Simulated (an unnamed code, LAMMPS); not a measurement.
# Liquid aqueous FeCl2 at 298 K (168 atoms) in motion, part 2 of 3

Aim: follow liquid aqueous FeCl2 at 298 K (168 atoms) for a short time with forces from DFT, then look at structure and electrons in the last frame.

unnamed code; Kohn-Sham DFT, RPBE, PAW (set soft_2), plane waves.

The cell: 55 O, 110 H, 1 Fe and 2 Cl. The network of contacts between molecules at the start is that of the classical potential that made the cell. The functional has no dispersion term. The density was typed from a rule of thumb and may lie off the real one at this temperature. Without a Hubbard term or exact exchange, open shells on Fe are likely too delocalised.

So far. Step 3 (Single point at the start): Neighbours are counted within 1.21 Å (H-O), 2.58 Å (O-Fe).

## (4) Dynamics at 298 K

Without a thermostat the total energy must stay constant, which tests forces and time step. The time step is 0.5 fs, short enough for the stretching of bonds to hydrogen.

The input, input.yaml:

```yaml
crystal:
  lattice:
    - [11.8865, 0.0, 0.0]
    - [0.0, 11.8865, 0.0]
    - [0.0, 0.0, 11.8865]
  atoms:
    [... the 168 atom lines of step 3 ...]
magnetization:
  spin_polarized: true
kpoints:
  mp_grid: { grid: [1, 1, 1] }
hamiltonian:
  xc: rpbe
scf:
  occupations: { method: fermi_dirac, width: 0.05 }
  lower_state_search: "off"
output:
  forces: true
md:
  timestep: 0.5
  n_steps: 120
  ensemble: nve
  temperature: 298
  initial_velocities: maxwell_boltzmann
  seed: 1394
```

On the command line:

```console
$ dft run input.yaml --threads 8 --pin off --max-ram 15872MiB --backend cpu --events-out ev --progress --plain --runs-dir out
```

Numbers of over 12 decimals in the logs are rounded to 6 here.

What it wrote:

```text
Warning: md: disabling space-group detection — thermal motion breaks the input geometry's symmetry, so no spatial operation reduces the k-mesh or symmetrises the density; time reversal is kept, so that k and −k are solved as one point where they differ and the mesh holds both, and exact exchange and, on two spinor components, a DFT+U term hold to it where the run has them: [...]
[...]
Crystal: 168 atoms, lattice volume = 1679.430 Å³
Basis set: ecut = 420 eV, 32795 PW (Γ), exchange–correlation on 160×160×160 points (8 copies of the dense FFT grid, shifted against one another)
Bands: 405, of which v1, the nominal top of the filled ones, is band 235 counted from 1 (234 counted from 0)
Symmetry: 1 space group operations
k-points: 1
[... 12 lines on functional and potentials left out ...]
Starting moments: Σ|m| = 4 μB on 1 of 168 sites
[...]
SCF iter   1: F=—  HF=-39842.893150 eV  |F-HF|=—  |Δ(HF+E_count)|=         —  Δρ=1.11e-1 (↑6.08e-2 ↓1.11e-1)  dr2=5.80e2  dr2_m=1.99e1  M=0.006 μB ∫|m|=0.359 μB  β_m=0.30  ethr=3.10e-3  ⟨swp⟩=6.0  Hψ=3951  notcnv=0  defer=200
[...]
SCF iter  26: F=-39740.579592 eV  HF=-39740.579592 eV  |F-HF|=6.85e-8  |Δ(HF+E_count)|=   2.15e-8  Δρ=1.65e-6 (↑8.56e-7 ↓1.65e-6)  dr2=8.11e-8  dr2_m=6.25e-9  M=4.034 μB ∫|m|=4.098 μB  ethr=2.13e-11  ⟨swp⟩=2.5  Hψ=2249  notcnv=0
SCF 1 converged in 26 iterations: F = -39740.579592 eV  dr2 = 8.11e-8
[...]
md step     0: t =     0.00 fs  T =   298.0 K  F+E_penalty+E_count = -39740.57959208 eV  E_kin = 6.432753 eV  conserved = -39734.14683898 eV  (26 SCF iters)
[... from here on, the SCF cycles and remarks between the steps are left out ...]
md step     1: t =     0.50 fs  T =   291.8 K  F+E_penalty+E_count = -39740.44362292 eV  E_kin = 6.299521 eV  conserved = -39734.14410156 eV  (12 SCF iters)
md step     2: t =     1.00 fs  T =   280.3 K  F+E_penalty+E_count = -39740.19052063 eV  E_kin = 6.050514 eV  conserved = -39734.14000615 eV  (12 SCF iters)
md step     3: t =     1.50 fs  T =   266.7 K  F+E_penalty+E_count = -39739.89147243 eV  E_kin = 5.758124 eV  conserved = -39734.13334819 eV  (12 SCF iters)
md step     4: t =     2.00 fs  T =   256.3 K  F+E_penalty+E_count = -39739.65756574 eV  E_kin = 5.532646 eV  conserved = -39734.12491972 eV  (12 SCF iters)
md step     5: t =     2.50 fs  T =   254.9 K  F+E_penalty+E_count = -39739.62186498 eV  E_kin = 5.502653 eV  conserved = -39734.11921198 eV  (12 SCF iters)
md step     6: t =     3.00 fs  T =   266.3 K  F+E_penalty+E_count = -39739.87043606 eV  E_kin = 5.748724 eV  conserved = -39734.12171171 eV  (11 SCF iters)
md step     7: t =     3.50 fs  T =   288.6 K  F+E_penalty+E_count = -39740.36332719 eV  E_kin = 6.229843 eV  conserved = -39734.13348450 eV  (11 SCF iters)
md step     8: t =     4.00 fs  T =   313.8 K  F+E_penalty+E_count = -39740.92196003 eV  E_kin = 6.772938 eV  conserved = -39734.14902208 eV  (12 SCF iters)
md step     9: t =     4.50 fs  T =   331.4 K  F+E_penalty+E_count = -39741.31252599 eV  E_kin = 7.152672 eV  conserved = -39734.15985436 eV  (9 SCF iters)
md step    10: t =     5.00 fs  T =   334.1 K  F+E_penalty+E_count = -39741.37308548 eV  E_kin = 7.212897 eV  conserved = -39734.16018825 eV  (9 SCF iters)
md step    11: t =     5.50 fs  T =   322.0 K  F+E_penalty+E_count = -39741.10111379 eV  E_kin = 6.950866 eV  conserved = -39734.15024784 eV  (8 SCF iters)
md step    12: t =     6.00 fs  T =   301.8 K  F+E_penalty+E_count = -39740.64991674 eV  E_kin = 6.513958 eV  conserved = -39734.13595850 eV  (9 SCF iters)
md step    13: t =     6.50 fs  T =   283.2 K  F+E_penalty+E_count = -39740.23888749 eV  E_kin = 6.113702 eV  conserved = -39734.12518571 eV  (11 SCF iters)
md step    14: t =     7.00 fs  T =   273.9 K  F+E_penalty+E_count = -39740.03446264 eV  E_kin = 5.911803 eV  conserved = -39734.12265937 eV  (11 SCF iters)
md step    15: t =     7.50 fs  T =   275.6 K  F+E_penalty+E_count = -39740.07732539 eV  E_kin = 5.949880 eV  conserved = -39734.12744489 eV  (11 SCF iters)
md step    16: t =     8.00 fs  T =   285.3 K  F+E_penalty+E_count = -39740.29387165 eV  E_kin = 6.158969 eV  conserved = -39734.13490312 eV  (11 SCF iters)
md step    17: t =     8.50 fs  T =   297.6 K  F+E_penalty+E_count = -39740.56433738 eV  E_kin = 6.423597 eV  conserved = -39734.14074001 eV  (11 SCF iters)
md step    18: t =     9.00 fs  T =   307.9 K  F+E_penalty+E_count = -39740.78898147 eV  E_kin = 6.645536 eV  conserved = -39734.14344497 eV  (11 SCF iters)
md step    19: t =     9.50 fs  T =   313.7 K  F+E_penalty+E_count = -39740.91503499 eV  E_kin = 6.771158 eV  conserved = -39734.14387680 eV  (11 SCF iters)
md step    20: t =    10.00 fs  T =   314.3 K  F+E_penalty+E_count = -39740.92830904 eV  E_kin = 6.785134 eV  conserved = -39734.14317496 eV  (11 SCF iters)
md step    21: t =    10.50 fs  T =   310.2 K  F+E_penalty+E_count = -39740.83840473 eV  E_kin = 6.697161 eV  conserved = -39734.14124370 eV  (12 SCF iters)
md step    22: t =    11.00 fs  T =   303.1 K  F+E_penalty+E_count = -39740.67948186 eV  E_kin = 6.542338 eV  conserved = -39734.13714360 eV  (12 SCF iters)
md step    23: t =    11.50 fs  T =   296.0 K  F+E_penalty+E_count = -39740.52078864 eV  E_kin = 6.389725 eV  conserved = -39734.13106341 eV  (11 SCF iters)
[...]
md step   113: t =    56.50 fs  T =   321.0 K  F+E_penalty+E_count = -39741.06469823 eV  E_kin = 6.928710 eV  conserved = -39734.13598792 eV  (12 SCF iters)
md step   114: t =    57.00 fs  T =   314.5 K  F+E_penalty+E_count = -39740.92437450 eV  E_kin = 6.789899 eV  conserved = -39734.13447564 eV  (12 SCF iters)
md step   115: t =    57.50 fs  T =   310.1 K  F+E_penalty+E_count = -39740.82806202 eV  E_kin = 6.694672 eV  conserved = -39734.13338998 eV  (12 SCF iters)
md step   116: t =    58.00 fs  T =   308.5 K  F+E_penalty+E_count = -39740.79205163 eV  E_kin = 6.659091 eV  conserved = -39734.13296112 eV  (11 SCF iters)
md step   117: t =    58.50 fs  T =   309.8 K  F+E_penalty+E_count = -39740.82210109 eV  E_kin = 6.688501 eV  conserved = -39734.13359967 eV  (12 SCF iters)
md step   118: t =    59.00 fs  T =   313.8 K  F+E_penalty+E_count = -39740.90807378 eV  E_kin = 6.772885 eV  conserved = -39734.13518869 eV  (12 SCF iters)
md step   119: t =    59.50 fs  T =   319.1 K  F+E_penalty+E_count = -39741.02561950 eV  E_kin = 6.888353 eV  conserved = -39734.13726673 eV  (12 SCF iters)
md step   120: t =    60.00 fs  T =   324.5 K  F+E_penalty+E_count = -39741.14320025 eV  E_kin = 7.003756 eV  conserved = -39734.13944422 eV  (12 SCF iters)
SCF converged after 12 iterations
Magnetization: 4.0000 μB (237.0000 up, 233.0000 down)
Absolute magnetization: 4.0567 μB (∫|ρ↑−ρ↓|, with the PAW one-centre terms)
[...]
Per-site moments (μB) at R_I (Å): [(1.925884671475513e-6, 0.398903), (-3.287165675833459e-7, 0.398903), (-7.29469425731193e-8, 0.401682), (0.000192592, 0.403589), (-6.27523485765327e-7, 0.405121), [...]
Free energy (F): -39741.143200 eV
[...]
Internal energy: -39741.141490 eV  (E = F + TS)
E sigma→0 (E₀):  -39741.142345 eV
Entropy (-TS):   -0.001710 eV (-0.010 meV/atom)
Fermi energy:    1.238164 eV
[...]
--- Forces (eV/Å), atoms counted from 1 ---
  atom   1  O      0.57534534     0.08478825     0.13068777
  atom   2  H     -0.12771776     0.42775628    -0.05710632
  atom   3  H     -0.61029818    -0.39262342     0.54883922
  atom   4  O      0.60817150     0.68636190    -0.38444028
  atom   5  H     -0.30936778    -0.61245967    -0.38315851
  atom   6  H     -0.18931705     0.05580986     0.27480132
  atom   7  O      0.13574035    -0.29690259     0.03225453
  atom   8  H     -0.24440601    -0.11772853    -0.34030762
  atom   9  H      0.07989272     0.44173774     0.05155135
  atom  10  O     -0.63135758     2.81720329    -0.29980899
  atom  11  H     -0.52170670    -0.75086028     0.53951212
  atom  12  H      1.19727115    -1.80903398    -0.39508338
  atom  13  O      0.52891286    -0.68822007     1.63193917
  atom  14  H     -0.19803189     0.93224540    -0.56106449
[...]
atom 167  Cl     0.22437755    -0.14911883    -0.39340578
  atom 168  Cl    -0.22263025    -0.54271520    -0.12349973
  max |Σ_I F_I| component: 2.20e-5 eV/Å
--- MD trajectory: 120 steps, t = 0.0 → 60.0 fs ---
  final state: T = 324.5 K   F+E_penalty+E_count = -39741.14320025 eV   E_kin = 7.003756 eV
  conserved energy: peak-to-peak 4.098e-2 eV (2.439e-4 eV/atom) over 60.0 fs
```

Wall time 43 min (8 threads of Arm Neoverse V2, shared host); peak memory 3.7 GiB.

The program notes that it switched symmetry off.

The trajectory, sampled:

| time (fs) | T (K) | potential (meV/atom) | conserved (meV/atom) |
| --- | --- | --- | --- |
| 0.0 | 298 | 0.0 | 0.00 |
| 4.0 | 314 | -2.0 | -0.01 |
| 8.0 | 285 | 1.7 | 0.07 |
| 12.0 | 293 | 0.7 | 0.12 |
| 16.0 | 324 | -3.3 | 0.06 |
| 20.0 | 321 | -3.0 | 0.04 |
| 24.0 | 338 | -5.2 | 0.02 |
| 28.0 | 299 | 0.0 | 0.08 |
| 32.0 | 315 | -2.1 | 0.04 |
| 36.0 | 309 | -1.3 | 0.03 |
| 40.0 | 312 | -1.7 | 0.08 |
| 44.0 | 358 | -7.6 | 0.06 |
| 48.0 | 337 | -5.0 | 0.07 |
| 52.0 | 348 | -6.4 | 0.03 |
| 56.0 | 328 | -3.8 | 0.05 |
| 60.0 | 324 | -3.4 | 0.04 |

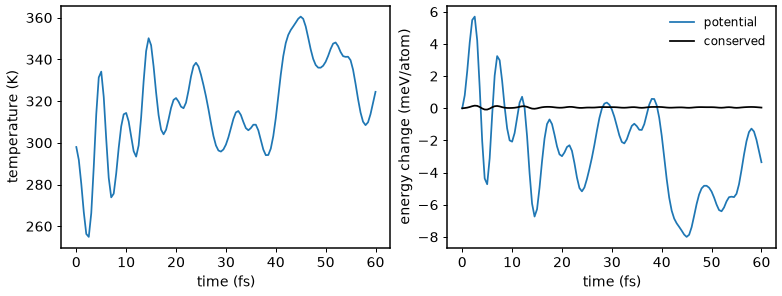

Temperature and energies against time.

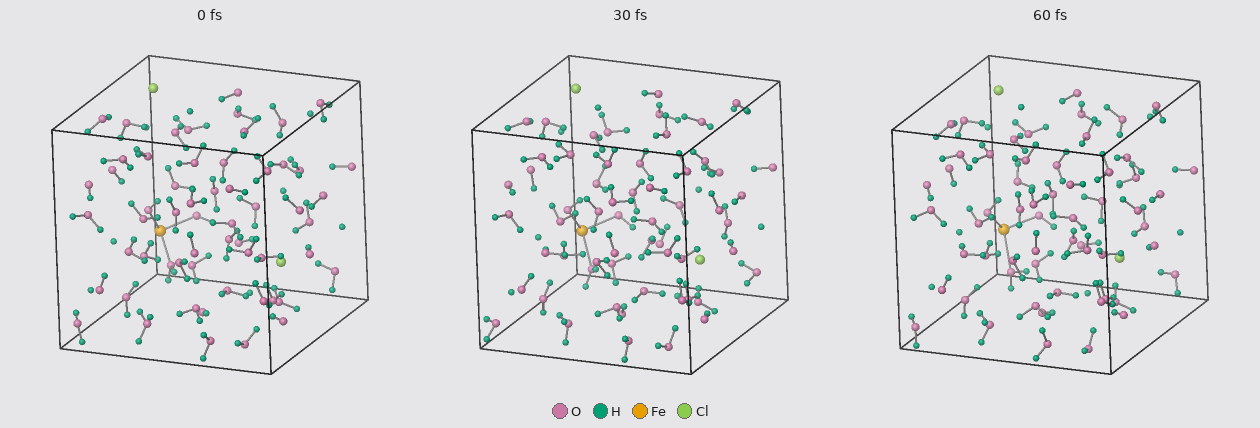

3 frames of the run. Bonds to atoms that aren't drawn are left out.

Mean square displacement from the first frame to the last: O 0.099 Å², H 0.17 Å², Fe 0.045 Å², Cl 0.11 Å².

Table of mean square displacement by time lag:

| time lag (fs) | Cl (Å²) | Fe (Å²) | H (Å²) | O (Å²) |
| --- | --- | --- | --- | --- |
| 5 | 9.2e-4 | 5.3e-4 | 0.0158 | 0.00113 |
| 10 | 0.00358 | 0.00214 | 0.0450 | 0.00422 |
| 15 | 0.00792 | 0.00489 | 0.0824 | 0.00913 |
| 20 | 0.0138 | 0.00861 | 0.114 | 0.0155 |
| 25 | 0.0213 | 0.0132 | 0.145 | 0.0233 |
| 30 | 0.0303 | 0.0186 | 0.161 | 0.0321 |

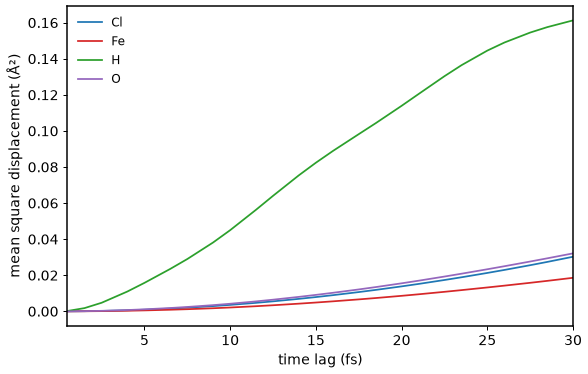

Mean square displacement against time lag.

The drift taken off is the plain mean over atoms, not the centre of mass, so with hydrogen in the cell the heavy atoms' values at short lags are too large.

Over the second half of 60 fs the temperature averages 327 K with swings of 20 K r.m.s. The conserved energy stays within 0.24 meV/atom, peak to peak. From first frame to last H has the largest mean square displacement, 0.17 Å² at the end; the farthest move is 1.36 Å. The run spans 0.06 ps, too short for its means to be equilibrium values.

## (5) Structure statistics late in the run

The g(r) is a mean over the second half; what follows it is taken at the last frame.

Bonds before and after, by the cutoffs listed below:

| pair | bonds before | bonds after | mean before (Å) | mean after (Å) | spread before (Å) | spread after (Å) |
| --- | --- | --- | --- | --- | --- | --- |
| H-O | 110 | 110 | 1.000 | 0.984 | 0.000 | 0.029 |
| O-Fe | 6 | 6 | 2.047 | 2.247 | 0.075 | 0.135 |

Density 1.10 g/cm³, 9.997 Å³ an atom.

Mean of 14 frames. g(r), total and by pair (bins of 0.2 Å):

| r (Å) | total | H-H | H-O | H-Cl | H-Fe | O-O | O-Cl |
| --- | --- | --- | --- | --- | --- | --- | --- |
| 0.90 | 3.83 | 0.00 | 8.90 | 0.00 | 0.00 | 0.00 | 0.00 |
| 1.10 | 1.54 | 0.00 | 3.60 | 0.00 | 0.00 | 0.00 | 0.00 |
| 1.30 | 0.00 | 0.00 | 0.00 | 0.00 | 0.00 | 0.00 | 0.00 |
| 1.50 | 0.83 | 1.75 | 0.19 | 0.00 | 0.00 | 0.00 | 0.00 |
| 1.70 | 0.82 | 0.76 | 1.15 | 0.00 | 0.00 | 0.00 | 0.00 |
| 1.90 | 0.61 | 0.26 | 1.15 | 0.33 | 0.00 | 0.00 | 0.00 |
| 2.10 | 0.59 | 0.80 | 0.38 | 3.56 | 0.00 | 0.00 | 0.00 |
| 2.30 | 0.66 | 1.28 | 0.10 | 2.40 | 0.15 | 0.00 | 0.00 |
| 2.50 | 0.65 | 1.22 | 0.10 | 1.11 | 0.41 | 0.52 | 0.00 |
| 2.70 | 0.80 | 0.84 | 0.34 | 0.30 | 4.06 | 2.41 | 0.00 |
| 2.90 | 0.94 | 0.74 | 0.81 | 0.20 | 2.77 | 2.19 | 1.14 |
| 3.10 | 1.00 | 0.67 | 1.43 | 0.38 | 1.65 | 0.52 | 4.06 |
| 3.30 | 1.15 | 0.84 | 1.61 | 0.59 | 0.00 | 0.67 | 2.16 |
| 3.50 | 1.14 | 1.09 | 1.23 | 1.73 | 0.00 | 1.00 | 1.54 |
| 3.70 | 1.08 | 1.15 | 1.08 | 1.40 | 0.12 | 1.01 | 0.00 |
| 3.90 | 1.09 | 1.19 | 1.07 | 0.74 | 0.31 | 0.98 | 0.48 |
| 4.10 | 1.08 | 1.17 | 1.06 | 0.79 | 0.49 | 0.93 | 0.28 |
| 4.30 | 1.02 | 1.02 | 0.99 | 1.46 | 0.70 | 1.08 | 1.30 |
| 4.50 | 1.01 | 1.03 | 0.91 | 0.94 | 2.15 | 1.25 | 1.49 |
| 4.70 | 1.00 | 0.99 | 0.98 | 0.94 | 1.81 | 1.09 | 0.47 |
| 4.90 | 0.99 | 1.02 | 0.92 | 1.22 | 0.81 | 1.09 | 1.29 |
| 5.10 | 1.02 | 0.97 | 1.08 | 0.88 | 1.16 | 0.99 | 1.17 |
| 5.30 | 0.97 | 0.95 | 1.03 | 1.11 | 0.73 | 0.85 | 0.99 |
| 5.50 | 0.96 | 0.95 | 0.94 | 1.09 | 0.82 | 1.02 | 2.34 |
| 5.70 | 0.95 | 0.97 | 1.00 | 0.83 | 1.02 | 0.70 | 1.05 |

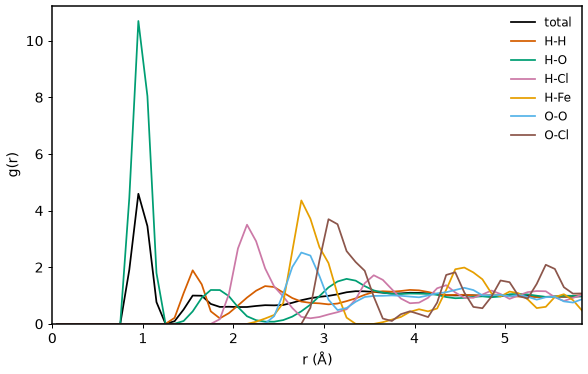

Pair distribution functions, lightly smoothed.

Bonds by pair of elements; cutoffs follow the first minimum of g(r), held within bounds set by covalent radii, and pairs that aren't listed don't count as bonded:

| pair A-B | cutoff (Å) | bonds | mean length (Å) | spread (Å) | shortest (Å) | B about A | A about B |
| --- | --- | --- | --- | --- | --- | --- | --- |
| H-O | 1.21 | 110 | 0.984 | 0.029 | 0.924 | 1 | 2 |
| O-Fe | 2.63 | 6 | 2.25 | 0.135 | 2.03 | 0.109 | 6 |

How many atoms have how many bonded neighbours:

| element | mean | 0 | 1 | 2 | 3 | 6 |
| --- | --- | --- | --- | --- | --- | --- |
| Cl | 0 | 2 | 0 | 0 | 0 | 0 |
| Fe | 6 | 0 | 0 | 0 | 0 | 1 |
| H | 1 | 0 | 110 | 0 | 0 | 0 |
| O | 2.11 | 0 | 0 | 49 | 6 | 0 |

Bond angles (no mean is given where the spread exceeds 20°):

| angle | count | mean (°) | spread (°) |
| --- | --- | --- | --- |
| H-O-H | 55 | 108 | 3.4 |
| O-Fe-O | 15 | - | - |
| Fe-O-H | 12 | 119 | 10.8 |

Hydrogen bonds between water molecules (O–O under 3.5 Å, H–O···O angle under 30°):

| hydrogen bonds to other water | molecules |
| --- | --- |
| 0 | 1 |
| 1 | 3 |
| 2 | 8 |
| 3 | 15 |
| 4 | 24 |
| 5 | 4 |

First shells of the ions:

| ion | count | shell | mean number |
| --- | --- | --- | --- |
| Cl | 2 | H within 2.9 A | 6.5 |

Bond length by coordination (bonds to H left out):

| element | coordination | atoms | mean bond length (Å) |
| --- | --- | --- | --- |
| O | 3 | 6 | 2.25 |

Counting bonds as in the table, all Fe atoms have 6, all H atoms have 1 and 89 % of O atoms have 2 bonded neighbours. The H-O-H angle averages 108° with a spread of 3°. The 55 water molecules hold 3.27 hydrogen bonds each to other water on average, with a mean O–O distance of 2.82 Å. Ion shells in this frame: Cl 6.5 (H within 2.9 Å).

[end of part 2 of 3]

[Logs are printed without paths, hosts, clocks, repeated set-up lines and the standing remarks that a program may print on its own settings, such as how far it seeks lower states.]

[Hosts, paths, dates, database ids (printed as entryN), source tags and the programs' standing remarks are cut or masked in the printed files.]
